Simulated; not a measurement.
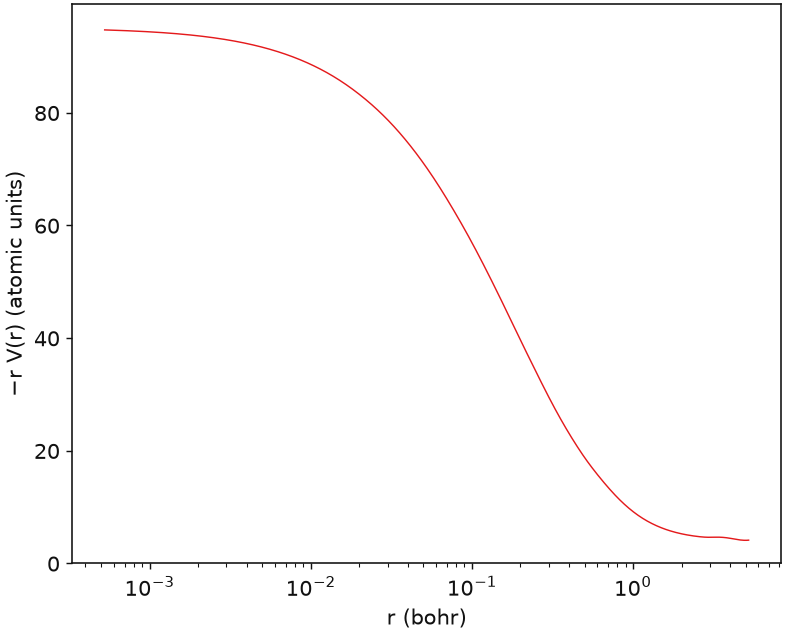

System: the Am⁴⁺ ion, configuration [Rn] 5f5 (high spin). Level of theory: scalar-relativistic Kohn-Sham, XLYP, spin-polarised, spherical densities, point nucleus. Computed with the in-house radial solver.

The plot shows the screened charge −r V(r) of the Kohn-Sham potential of spin up.

Q: Describe it and give its main numbers.

Answer: Close to the nucleus it reaches 94.7, near the nuclear charge 95. It falls through 49.5, midway between the nuclear and the ionic charge, at r = 0.14 bohr, and stands at 4.12 at the end of the plot (r = 5.2 bohr); the net charge is +4. The exact potential would level off one unit above the net charge.

The run behind this took 0.51 s (wall time) on one thread (processor not recorded).
